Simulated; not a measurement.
# KBiO3 (model cell, started as cubic perovskite with Bi in the octahedra): phonons and vibrational spectra

Wanted: vibrations and spectra of KBiO3 (model cell, started as cubic perovskite with Bi in the octahedra); the cell is already relaxed. After the zone centre comes a 4×4×4 q mesh on a 8×8×8 k mesh.

Method: DFT PBEsol, scalar-relativistic, plane waves, PAW; PAW set soft_1.

The structure was built from a prototype and need not be the compound's stable phase.

**1. Set-up**

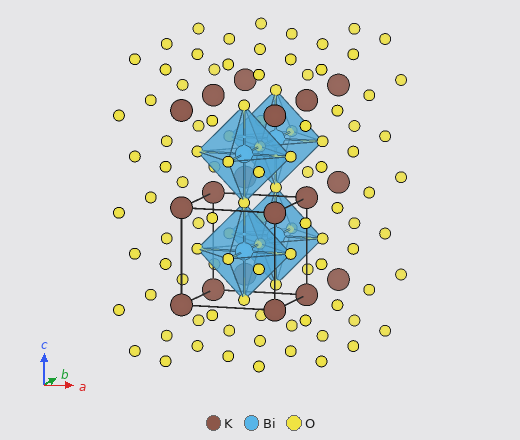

Start, viewed slightly off an axis; potassium brown, bismuth blue, oxygen yellow. 1×2×2 cells are drawn. Some periodic images of atoms are drawn too.

Structure file:

```cif
data_structure
_symmetry_space_group_name_H-M 'P 1'
_symmetry_Int_Tables_number 1
_cell_length_a 4.2031
_cell_length_b 4.2031
_cell_length_c 4.2031
_cell_angle_alpha 90.000
_cell_angle_beta 90.000
_cell_angle_gamma 90.000
_cell_volume 74.25
loop_
_atom_site_label
_atom_site_type_symbol
_atom_site_fract_x
_atom_site_fract_y
_atom_site_fract_z
_atom_site_occupancy
K1 K 0.00000 0.00000 0.00000 1
Bi2 Bi 0.50000 0.50000 0.50000 1
O3 O 0.50000 0.50000 0.00000 1
O4 O 0.50000 0.00000 0.50000 1
O5 O 0.00000 0.50000 0.50000 1
```

**2. Modes at Γ**

The cell comes from relaxations at this level that are not shown. The zone centre comes first: it holds the modes that light can see, as far as symmetry allows. No field response is asked, since the mesh shows no gap.

input.yaml reads:

```yaml
crystal:
  lattice:
    - [4.2031162942, 0.0, 0.0]
    - [0.0, 4.2031162942, 0.0]
    - [0.0, 0.0, 4.2031162942]
  atoms:
    - { symbol: K, position: [0.0, 0.0, 0.0] }
    - { symbol: Bi, position: [0.5, 0.5, 0.5] }
    - { symbol: O, position: [0.5, 0.5, 0.0] }
    - { symbol: O, position: [0.5, 0.0, 0.5] }
    - { symbol: O, position: [0.0, 0.5, 0.5] }
kpoints:
  mp_grid: { grid: [8, 8, 8] }
hamiltonian:
  xc: pbesol
  pseudopotentials: { kind: paw, paw: { folder: soft_1 }, xc_functional: pbe }
scf:
  occupations: { method: methfessel_paxton, width: 0.2 }
output:
  eigenvalues: true
phonons:
  method: dfpt
```

Command:

```bash
dft run input.yaml --threads 4 --pin off --max-ram 16384MiB --backend cpu --events-out ev --progress --plain --runs-dir out
```

Numbers of over 12 decimals in the logs are rounded to 6 here.

What it wrote:

```text
zone centre: on kpoints.mp_grid the ground state, and the responses unless they are solved on pairs of k-points, stand on 125 of the mesh's 512 k-points, reduced under 8 symmetry operations, with k and −k counted as one. Each operation leaves every solved displacement unchanged or reverses it
Engine: dft, aarch64-unknown-linux-gnu
Pseudopotentials: kind: paw
Pseudopotential: K, paw, valence charge 9, recommended cutoff 420 eV (normal), soft_1/K.paw
Pseudopotential: Bi, paw, valence charge 15, recommended cutoff 420 eV (normal), soft_1/Bi.paw
Pseudopotential: O, paw, valence charge 6, recommended cutoff 420 eV (normal), soft_1/O.paw
Functional definition: PBEsol
  exchange = pbesol_x
  correlation = pbesol_c
Crystal: 5 atoms, lattice volume = 74.253 Å³
Basis set: ecut = 420 eV, 1419 PW (Γ), exchange–correlation on 60×60×60 points (8 copies of the dense FFT grid, shifted against one another)
Bands: 26, of which v1, the nominal top of the filled ones, is band 21 counted from 1 (20 counted from 0)
Symmetry: 48 space group operations
k-points: 125 of 512 (irreducible under 8 space group operations)
Non-local potential: K, projectors of the file, l = 0: 3, l = 1: 2, l = 2: 2
Non-local potential: Bi, projectors of the file, l = 0: 2, l = 1: 2, l = 2: 2, l = 3: 1
Non-local potential: O, projectors of the file, l = 0: 2, l = 1: 2, l = 2: 1
PAW form: soft (Blöchl's): semilocal exchange-correlation on the pseudo side does not see the compensation charge
PAW frozen core: K, regenerated for the run's functional, and the local potential with it (the file was generated under x = pbe(κ = 0.804, μ = 0.219515), c = pbe(β = 0.066725))
PAW frozen core: Bi, regenerated for the run's functional, and the local potential with it (the file was generated under x = pbe(κ = 0.804, μ = 0.219515), c = pbe(β = 0.066725))
PAW frozen core: O, regenerated for the run's functional, and the local potential with it (the file was generated under x = pbe(κ = 0.804, μ = 0.219515), c = pbe(β = 0.066725))
PAW one-centre angular grid: K, 110 points (default); XC on 64 Gauss nodes
PAW one-centre angular grid: Bi, 590 points (default); XC on 64 Gauss nodes
PAW one-centre angular grid: O, 110 points (default); XC on 64 Gauss nodes
Initial density: superposition of atomic densities (chi_scale 0.1, normalization cell, long waves kept (reshape's long-wave potential 0.00 eV rms))
Initial wavefunctions: pseudopotential atomic-orbital guess
Functional: x = pbesol(κ = 0.804, μ = 0.123457), c = pbesol(β = 0.046)
SCF iter   1: F=—  HF=-15442.249330 eV  |F-HF|=—  |Δ(HF+E_count)|=         —  Δρ=6.09e-2  dr2=2.82e0  ethr=3.10e-3  ⟨swp⟩=5.4  Hψ=15073  notcnv=0
preconditioner: auto → Kerker (q_TF=auto, 2.481 Å⁻¹)  [metal: Δε(μ)=0.042 eV  Ē_g=17.390 eV  σ=0.200 eV  W_gap=0.17  n_scr=18 (ndim 8)  ℏωp=27.3 eV  f_vac=0.000  D(μ)=1.74/eV (n_scr^D=6)]
SCF iter   2: F=—  HF=-15441.640429 eV  |F-HF|=—  |Δ(HF+E_count)|=   6.09e-1  S|Δr|=    0.00e0  Δρ=3.46e-2  dr2=1.32e0  ethr=3.10e-3  ⟨swp⟩=2.0  Hψ=5118  notcnv=0  defer=105
SCF iter   3: F=—  HF=-15441.118310 eV  |F-HF|=—  |Δ(HF+E_count)|=   5.22e-1  S|Δr|=    0.00e0  Δρ=9.30e-3  dr2=1.81e-1  ethr=3.10e-3  ⟨swp⟩=3.2  Hψ=7497  notcnv=0  defer=105
SCF iter   4: F=—  HF=-15441.041036 eV  |F-HF|=—  |Δ(HF+E_count)|=   7.73e-2  S|Δr|=    0.00e0  Δρ=4.08e-3  dr2=2.55e-2  ethr=4.32e-4  ⟨swp⟩=2.6  Hψ=4979  notcnv=0  defer=99
SCF iter   5: F=—  HF=-15441.032844 eV  |F-HF|=—  |Δ(HF+E_count)|=   8.19e-3  S|Δr|=    0.00e0  Δρ=1.31e-3  dr2=2.00e-3  ethr=6.08e-5  ⟨swp⟩=2.1  Hψ=4493  notcnv=0  defer=99
SCF iter   6: F=—  HF=-15441.033430 eV  |F-HF|=—  |Δ(HF+E_count)|=   5.86e-4  S|Δr|=    0.00e0  Δρ=2.43e-4  dr2=4.29e-5  ethr=4.75e-6  ⟨swp⟩=2.0  Hψ=4640  notcnv=0  defer=99
SCF iter   7: F=—  HF=-15441.033505 eV  |F-HF|=—  |Δ(HF+E_count)|=   7.49e-5  S|Δr|=    0.00e0  Δρ=6.31e-5  dr2=3.18e-6  ethr=1.02e-7  ⟨swp⟩=2.9  Hψ=5923  notcnv=0  defer=99
SCF iter   8: F=—  HF=-15441.033520 eV  |F-HF|=—  |Δ(HF+E_count)|=   1.47e-5  S|Δr|=    0.00e0  Δρ=2.14e-5  dr2=4.19e-7  ethr=7.58e-9  ⟨swp⟩=2.4  Hψ=5500  notcnv=0  defer=90
SCF iter   9: F=—  HF=-15441.033521 eV  |F-HF|=—  |Δ(HF+E_count)|=   8.90e-7  S|Δr|=    0.00e0  Δρ=5.39e-6  dr2=2.74e-8  ethr=9.98e-10  ⟨swp⟩=2.3  Hψ=5486  notcnv=0  defer=90
SCF iter  10: F=—  HF=-15441.033521 eV  |F-HF|=—  |Δ(HF+E_count)|=   1.63e-8  S|Δr|=    0.00e0  Δρ=1.08e-6  dr2=6.60e-10  ethr=6.53e-11  ⟨swp⟩=2.2  Hψ=5398  notcnv=0  defer=90
SCF iter  11: F=—  HF=-15441.033521 eV  |F-HF|=—  |Δ(HF+E_count)|=  4.69e-10  S|Δr|=    0.00e0  Δρ=2.08e-7  dr2=2.04e-11  ethr=1.57e-12  ⟨swp⟩=2.0  Hψ=5715  notcnv=0  defer=90
SCF iter  12: F=-15441.033521 eV  HF=-15441.033521 eV  |F-HF|=3.64e-12  |Δ(HF+E_count)|=  5.82e-11  S|Δr|=    0.00e0  Δρ=5.33e-8  dr2=1.46e-12  ethr=1.00e-12  ⟨swp⟩=11.4  Hψ=16949  notcnv=0
SCF 1 converged in 12 iterations: F = -15441.033521 eV  dr2 = 1.46e-12
  greatest PAW one-centre occupation: 0.993 electrons in one spin orbital (limit 2), on the Bi atom at site 1 (counted from 0), in its partial waves of l = 2
DFPT response loops at Γ: preconditioner auto → Kerker (q_TF=auto, 2.481 Å⁻¹) (partly filled bands, converged f_vac=0.023); β = 1.00, the filter's whole step (`scf.mixing.beta` (0.50) is not read by the response loops under this deck's `scf.mixing.preconditioner`; to damp them name `kerker` or `kerker_dos`, under which they read `scf.mixing.beta`, and type it under 1.00, their step now; both keys bind the ground state too); Broyden in place of MSR1
SCF converged after 12 iterations
Stability not checked: this state was not tested for a lower state beside it, because cold or Methfessel-Paxton smearing, or corrected tetrahedra, fill the levels in a way that the test cannot read (fill_not_monotonic; see scf.lower_state_search)
Free energy (F): -15441.033521 eV
Harris-Foulkes:  -15441.033521 eV  (|F-HF|=3.64e-12)
Internal energy: -15441.030039 eV  (E = F + TS)
E sigma→0 (E₀):  -15441.032650 eV
Entropy (-TS):   -0.003482 eV (-0.696 meV/atom)
Fermi energy:    7.032246 eV
--- Per-component energies (eV) ---
  E_band       = -187.678976
  E_kinetic    = 1011.294973
  E_local      = -2816.506326  (includes V_loc(G=0)·N_el)
  E_nonlocal   = 586.818886
  E_hartree    = 1026.696765
  E_xc         = -492.650057
  E_vxc        = -563.293937  (∫ρ·V_xc dr)
  E_paw        = -11746.391600  (= ΣΔE_a)
  E_vpaw       = -459.388698  (= ΣTr[D̂ρ^β])
  E_aug_tail   = 0.002566  (compensation charges beyond the density's cutoff)
  E_ewald      = -3010.598790
  E_core_change = 0.303543  (= ΣΔE_core)
  E_smearing   = -0.003482  (= −TS)
  E_closure    = -0.000000  (closes the sum)
  Σ components = -15441.033521   (vs F -15441.033521, Δ=0.00e0)
--- Band table (eV; the first three rows and the last of 125) ---
  k-point 0: bands = [... 17 lower, 6.1580, 6.1580, 6.1835, 6.1835, 6.1835, 13.6273, 14.9932, 14.9932, ... 1 higher]
  k-point 1: bands = [... 17 lower, 6.1454, 6.1454, 6.1608, 6.1608, 6.2609, 13.8644, 15.1464, 15.1628, ... 1 higher]
  k-point 2: bands = [... 17 lower, 6.1047, 6.1047, 6.1170, 6.1170, 6.9670, 14.4301, 15.5685, 15.5876, ... 1 higher]
  k-point 124: bands = [... 17 lower, 6.0490, 7.0896, 7.0896, 7.0896, 12.3380, 12.3380, 12.3380, 12.6103, ... 1 higher]
--- Phonons (Γ-DFPT): 4 representative perturbations + reference, on 125 of 512 k-points (Σ response iterations 13) ---
  k mesh reduced under 8 symmetry operations, with k and −k counted as one. Each operation leaves every solved displacement unchanged or reverses it
  ASR residual: 2.799e-5 → 0.000e0 eV/Å²; symmetrization residual: 5.418e-6 eV/Å²
  ASR residual per site (eV/Å²): 1.23e-5 6.63e-6 2.80e-5 2.80e-5 2.80e-5
  Γ frequencies (cm⁻¹): 0.00 0.00 0.00 101.95 101.95 101.95 120.11 120.11 120.11 131.11 131.11 131.11 548.70 548.70 548.70
  non-analytic LO–TO correction: not included (Born effective charges unavailable; polar crystals: no LO–TO splitting at Γ)
```

Run time: 27 s. Hardware: 4 threads of Arm Neoverse V2, shared host; peak memory 1 GiB.

Reading the cycles: dr2 is the Hartree energy of the density residual (eV), the measure of convergence; HF is the Harris–Foulkes estimate of the energy, which meets the free energy F at convergence.

Numbers from this step:

```
volume per atom                                         : 14.85 Å³
gap on the k-mesh                                       : 0 eV
sum-rule residual before enforcement                    : 2.80e-5 eV/Å²
point group                                             : m-3m
highest optical mode at the zone centre (no LO-TO term) : 548.7 cm⁻¹
lowest optical zone-centre mode                         : 102.0 cm⁻¹
```

Patterns of degenerate modes are one choice out of their space. Modes at Γ, with each element's share of the kinetic energy:

| mode | frequency (cm⁻¹) | symmetry | K % | Bi % | O % |
| --- | --- | --- | --- | --- | --- |
| 1 | 0.0 | acoustic | 13 | 71 | 16 |
| 2 | 0.0 | acoustic | 13 | 71 | 16 |
| 3 | 0.0 | acoustic | 13 | 71 | 16 |
| 4 | 102.0 | T2u | 0 | 0 | 100 |
| 5 | 102.0 | T2u | 0 | 0 | 100 |
| 6 | 102.0 | T2u | 0 | 0 | 100 |
| 7 | 120.1 | T1u | 24 | 2 | 74 |
| 8 | 120.1 | T1u | 24 | 2 | 74 |
| 9 | 120.1 | T1u | 24 | 2 | 74 |
| 10 | 131.1 | T1u | 63 | 23 | 15 |
| 11 | 131.1 | T1u | 63 | 23 | 15 |
| 12 | 131.1 | T1u | 63 | 23 | 15 |
| 13 | 548.7 | T1u | 0 | 5 | 95 |
| 14 | 548.7 | T1u | 0 | 5 | 95 |
| 15 | 548.7 | T1u | 0 | 5 | 95 |

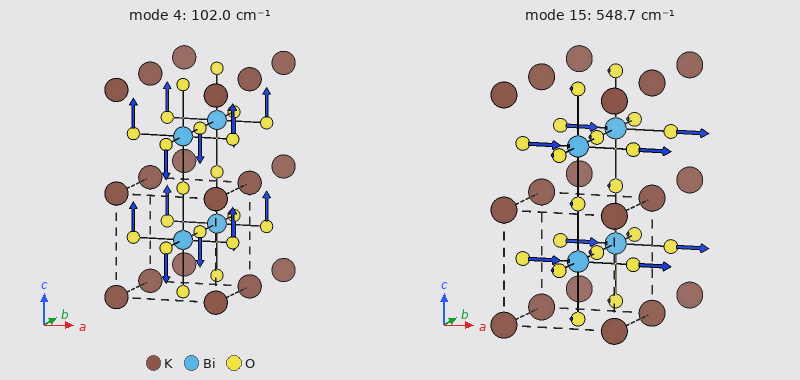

Displacement patterns of modes 4 and 15 at Γ; arrows are exaggerated. 1×2×2 cells are drawn. Some periodic images of atoms are drawn too.

Before it was imposed, the acoustic sum rule was missed by 2.8e-5 eV/Å². Small misses are needed for a sound result but don't prove that mesh and cutoff are converged. The lowest optical mode is real, 102 cm⁻¹.

[end of part 1 of 2]

[Logs are printed without paths, hosts, clocks, repeated set-up lines and the standing remarks that a program may print on its own settings, such as how far it seeks lower states.]

[Hosts, paths, dates, database ids (printed as entryN), source tags and the programs' standing remarks are cut or masked in the printed files.]
